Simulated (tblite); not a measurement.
## C2H10O3: molecular dynamics

System: C2H10O3, SMILES O.CO.CO.
Method: GFN1-xTB Langevin dynamics, gas phase (tblite 0.8.0).

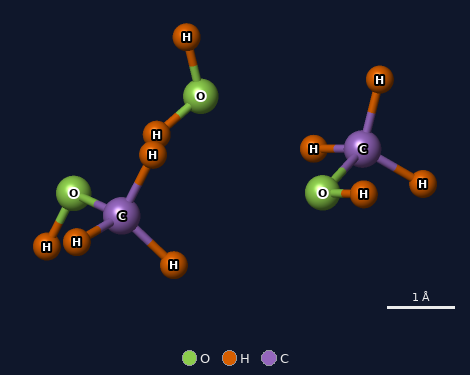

The starting structure (ball-and-stick view, seen at a tilt). Bond lengths as drawn: C–H 1.09 to 1.10 Å, C–O 1.41 to 1.42 Å and H–O 0.96 to 0.97 Å.

### The input
```
{"job": {"kind": "md", "xc": "GFN1-xTB", "basis": "xTB", "temperature": 200.0, "steps": 3000}, "charge": 0, "multiplicity": 1, "parts": [{"atoms": "0-2", "charge": 0, "multiplicity": 1}, {"atoms": "3-8", "charge": 0, "multiplicity": 1}, {"atoms": "9-14", "charge": 0, "multiplicity": 1}]}
O      0.186295     0.281584     0.121893
H     -0.567985    -0.235914    -0.195626
H      0.221519     0.119193     1.065698
C      2.469201    -1.963927    -0.929556
O      1.798064    -3.169589    -1.240891
H      1.714733    -1.178470    -0.858300
H      2.995918    -2.036172     0.032270
H      3.192171    -1.695387    -1.712175
H      2.436081    -3.889734    -1.312704
C     -1.226662    -2.786535    -0.872001
O     -1.911813    -1.590650    -0.539227
H     -0.520952    -2.994088    -0.066402
H     -1.923715    -3.630236    -0.962126
H     -0.669029    -2.679998    -1.809929
H     -2.521777    -1.359659    -1.250137
```

The first line tells a small driver script what to run in tblite; the rest is the geometry in Å.

Launch command:
```bash
OMP_NUM_THREADS=1 python <driver script> task.json out
```

### Output
```
t/fs     T/K      E/eV
    0.0   192.0   -645.06150
   75.0   159.1   -644.88072
  150.0   224.9   -644.80267
  225.0   221.3   -644.77067
  300.0   149.6   -644.80960
  375.0   210.0   -644.77161
  450.0   160.4   -644.69838
  525.0   167.4   -644.75456
  600.0   185.3   -644.78885
  675.0   168.5   -644.74969
  750.0   223.2   -644.80408
  825.0   147.4   -644.78046
  900.0   163.9   -644.72922
  975.0   172.9   -644.77715
 1050.0   139.3   -644.77151
 1125.0   253.4   -644.78006
 1200.0   177.9   -644.62124
 1275.0   209.8   -644.69214
 1350.0   189.3   -644.73418
 1425.0   132.2   -644.64266
 1500.0    97.7   -644.76261
```

### Trajectory as extended XYZ (Å, eV, eV/Å), 7 of the 21 frames kept, from step=0 to step=3000
```
15
Properties=species:S:1:pos:R:3:forces:R:3 step=0 time_fs=0.0 energy=-645.06150 temperature=192.0
O    -0.1918    2.2022    0.8238   -0.0040  -0.0010   0.0040
H    -0.9461    1.6847    0.5063    0.0000   0.0000  -0.0060
H    -0.1566    2.0398    1.7676    0.0010   0.0030   0.0020
C     2.0911   -0.0433   -0.2276   -0.0010  -0.0020  -0.0020
O     1.4199   -1.2490   -0.5389   -0.0050  -0.0120   0.0040
H     1.3366    0.7422   -0.1564    0.0050   0.0030   0.0010
H     2.6178   -0.1155    0.7342    0.0050   0.0020  -0.0040
H     2.8140    0.2253   -1.0102    0.0020   0.0060   0.0030
H     2.0579   -1.9691   -0.6108   -0.0070   0.0080   0.0010
C    -1.6048   -0.8659   -0.1701   -0.0010   0.0020   0.0000
O    -2.2899    0.3300    0.1627    0.0000   0.0010   0.0060
H    -0.8991   -1.0734    0.6355    0.0060  -0.0010   0.0040
H    -2.3019   -1.7096   -0.2602   -0.0070  -0.0060  -0.0040
H    -1.0472   -0.7594   -1.1080    0.0050  -0.0060  -0.0070
H    -2.8999    0.5610   -0.5482    0.0010   0.0040  -0.0010
15
Properties=species:S:1:pos:R:3:forces:R:3 step=450 time_fs=225.0 energy=-644.77067 temperature=221.3
O    -0.2660    1.9475    0.9343   -0.3190  -0.0320  -0.1790
H    -0.3327    2.8437    0.5952   -0.0220  -0.1340   0.0390
H    -1.1360    1.5319    0.8066    0.3770   0.1050   0.2110
C     1.6865   -0.3944    0.0066    0.1840   0.2550   0.3340
O     1.3029   -1.5801   -0.6393    0.2950  -1.2110  -0.7030
H     1.5322    0.4275   -0.6764    0.0560   0.7760  -0.2550
H     1.0443   -0.2025    0.8949    0.2630  -0.4760  -0.5570
H     2.7436   -0.3898    0.3419   -0.2600  -0.1580  -0.1110
H     1.8603   -1.8577   -1.4226   -0.6120   0.8380   1.3080
C    -2.5029   -0.8869    0.2746    0.1030  -0.8010   0.5360
O    -2.5033    0.0136    1.3565   -0.5550  -0.3350   0.9130
H    -1.8194   -0.4835   -0.4624    0.3100  -0.2220  -0.1970
H    -2.2167   -1.9189    0.6364    0.0270   0.8390  -0.5480
H    -3.4948   -0.9560   -0.1700   -0.3250  -0.0530  -0.1870
H    -2.9753   -0.4256    2.1042    0.4790   0.6070  -0.6040
15
Properties=species:S:1:pos:R:3:forces:R:3 step=1050 time_fs=525.0 energy=-644.75456 temperature=167.4
O    -0.3987    1.0601    1.3209   -0.0490   1.8020  -0.8150
H    -0.9695    1.7253    0.8760    0.8560  -0.4590   0.2890
H    -1.0653    0.4593    1.5823   -0.8120  -1.3100   0.5120
C     1.7536   -0.5948   -0.4671    0.1560   1.4500  -1.4630
O     1.0043   -1.4397   -1.3079   -0.4880  -0.6040   0.4050
H     1.2053    0.3450   -0.2078    0.2110  -0.5980  -0.1180
H     2.0543   -1.0882    0.4251   -0.0010  -0.6810   0.7100
H     2.6639   -0.3127   -1.0357    0.0230   0.1990   0.4160
H     0.8119   -1.0211   -2.1525    0.0740   0.1910   0.0250
C    -2.8244   -1.2798    0.1207    0.2650  -0.1150  -0.5630
O    -2.9825   -0.0793    0.8031   -0.1080   1.1770   0.9880
H    -2.4040   -1.0339   -0.8495    0.2180   0.1980  -0.3300
H    -2.0945   -1.9375    0.5992   -0.2640  -0.3420   0.2510
H    -3.7909   -1.7260   -0.0918   -0.2460  -0.6130   0.2460
H    -3.3841   -0.1590    1.6895    0.1640  -0.2970  -0.5550
15
Properties=species:S:1:pos:R:3:forces:R:3 step=1500 time_fs=750.0 energy=-644.80408 temperature=223.2
O    -0.8855    1.3718    1.0170   -1.2530  -0.2280  -0.1950
H    -1.1562    2.0086    0.3441    0.3230  -0.0270   0.1310
H    -1.7491    0.9211    1.1945    0.9020   0.2410   0.0350
C     1.1619   -0.2882   -1.1532    0.1020   0.4640  -0.0260
O     0.7679   -1.0645   -2.2556   -0.0400   0.0330  -0.5680
H     0.5560    0.6083   -1.0317   -0.3670   0.3480  -0.1540
H     1.0098   -0.8540   -0.2388    0.2080  -0.3630   0.0330
H     2.2008    0.0569   -1.2481    0.1150  -0.2380   0.1390
H     0.9223   -0.5880   -3.0969   -0.0770  -0.2310   0.6380
C    -2.4621   -1.3824    0.6143    0.5060  -0.3320  -0.2660
O    -3.2680   -0.3769    1.2092    0.3180   0.4770  -0.8860
H    -2.1395   -1.1224   -0.4146   -0.4870   0.5580   0.4600
H    -1.4964   -1.5127    1.1567   -0.6790  -0.2710   0.0380
H    -3.0316   -2.3179    0.4747    0.2710   0.0000   0.4740
H    -3.5453   -0.5492    2.1107    0.1570  -0.4300   0.1480
15
Properties=species:S:1:pos:R:3:forces:R:3 step=1950 time_fs=975.0 energy=-644.77715 temperature=172.9
O    -0.7173    0.9622    0.5185   -1.0020  -0.9990   0.0500
H    -0.3380    1.5204    1.1891   -0.1010   0.0070   0.4020
H    -1.3968    0.3294    0.8970    0.9550   1.1350  -0.3270
C     0.5386   -0.7605   -1.2012   -0.0210  -1.1170   0.5390
O     1.0934   -1.5740   -2.2195   -0.0030  -0.4870   0.5570
H    -0.0434    0.0446   -1.6017   -0.6080   0.3800  -0.3060
H    -0.0732   -1.4092   -0.5082    0.3300   0.5570  -0.7530
H     1.3160   -0.3232   -0.5848    0.4440   0.1640   0.1940
H     1.0728   -1.1612   -3.0772   -0.0630   0.3970  -0.3650
C    -3.2920   -1.5014   -0.0441   -0.3410   0.0680  -0.0810
O    -2.6338   -1.1187    1.1448   -0.3370   0.2990  -0.3520
H    -4.1087   -0.8097   -0.1335   -0.8230   0.2160  -0.1060
H    -2.7082   -1.3600   -0.9604    0.4320  -0.1790   0.1630
H    -3.6731   -2.5367    0.0031    0.1380   0.2260   0.0200
H    -1.8819   -1.6827    1.2279    1.0010  -0.6670   0.3650
15
Properties=species:S:1:pos:R:3:forces:R:3 step=2550 time_fs=1275.0 energy=-644.69214 temperature=209.8
O    -0.9146    0.6816    0.6042    0.4370   1.7410  -0.7630
H    -0.1249    0.9205    1.0849    0.0120  -0.1100   0.1930
H    -1.2091   -0.1625    0.8619   -0.5580  -1.5670   0.6130
C     0.9890   -0.7035   -1.2605   -0.4060   0.3460  -0.4730
O     1.9405   -1.6403   -1.6441    0.5320  -0.5610   0.5040
H     1.1293   -0.3576   -0.2593    0.4620   0.0080   0.7610
H     1.0100    0.1447   -1.9177    0.2160   0.9500  -0.4410
H    -0.0202   -1.0636   -1.3406   -0.8410  -0.6610   0.0840
H     1.9992   -1.6400   -2.5962    0.0860  -0.1220  -0.4890
C    -3.9559   -1.0892    0.6520    0.4080  -0.0930   0.7200
O    -2.6718   -1.6308    0.7865    1.0760  -0.9620  -0.5530
H    -4.2319   -0.6841    1.6263    0.0900   0.4930  -0.1230
H    -3.9805   -0.3949   -0.1592   -0.1550   1.0230  -0.4540
H    -4.6647   -1.8472    0.4474   -1.0360  -1.1680  -0.3660
H    -2.4444   -2.2093    0.0154   -0.3260   0.6840   0.7880
15
Properties=species:S:1:pos:R:3:forces:R:3 step=3000 time_fs=1500.0 energy=-644.76261 temperature=97.7
O    -0.9014    1.2946    0.7001   -0.5470  -0.3850  -0.6130
H    -0.3961    1.4394    1.4879    0.1840  -0.0780   0.4960
H    -1.4707    0.5114    0.8175    0.4240   0.3630   0.0670
C     1.1871   -0.7451   -0.8825   -0.5450   0.5400  -2.1360
O     1.8125   -1.7099   -1.7229    0.3840  -0.2270   0.3390
H     1.7417   -0.6576    0.0341    0.1970   0.0130   0.2820
H     1.1095    0.2270   -1.4355    0.4700  -0.2500   0.5720
H     0.1440   -0.9984   -0.7270   -0.3900  -0.3840   0.5630
H     1.4660   -1.7759   -2.6257   -0.1940   0.3540   0.4340
C    -3.7344   -1.1151    0.6339   -0.3220   0.0850  -0.0430
O    -2.3766   -1.3020    0.8701    1.1880  -0.6170   0.0300
H    -3.8599   -0.0816    0.3265   -0.1640   0.2150   0.0310
H    -4.1698   -1.7574   -0.1256    0.2060  -0.3330  -0.5620
H    -4.2840   -1.3304    1.5312   -0.6480   0.1730   0.7940
H    -2.1754   -2.1970    1.2110   -0.2450   0.5300  -0.2520
```

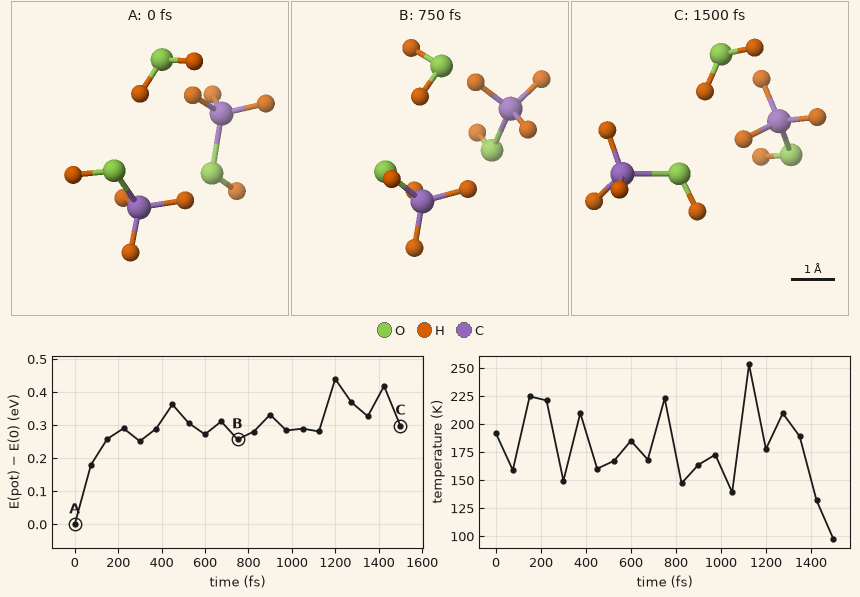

Frames of the molecular dynamics (ball-and-stick, seen at a tilt) above the curves, on which the letters mark them. The trajectory kept here has 21 frames over 1500 fs. The temperature starts at 192 K, ranges from 98 to 253 K and averages 173 K over the second half. The potential energy ends 0.299 eV above its first value. After an unweighted best fit of the last frame on the first, the root-mean-square displacement is 1.79 Å, and H12 has moved furthest (2.89 Å).

### Summary

```json
{"quantity": "outcome", "value": "finished"}
{"quantity": "mean temperature over the second half", "value": "173 K"}
{"quantity": "trajectory", "value": "21 frames kept, 1500 fs"}
{"quantity": "hardware", "value": "1 CPU thread, shared host"}
{"quantity": "wall time", "value": "15 s"}
{"quantity": "peak memory", "value": "0.27 GiB"}
```

Hardware used: one thread of Intel Xeon 6975P-C. The machine was shared with other jobs.
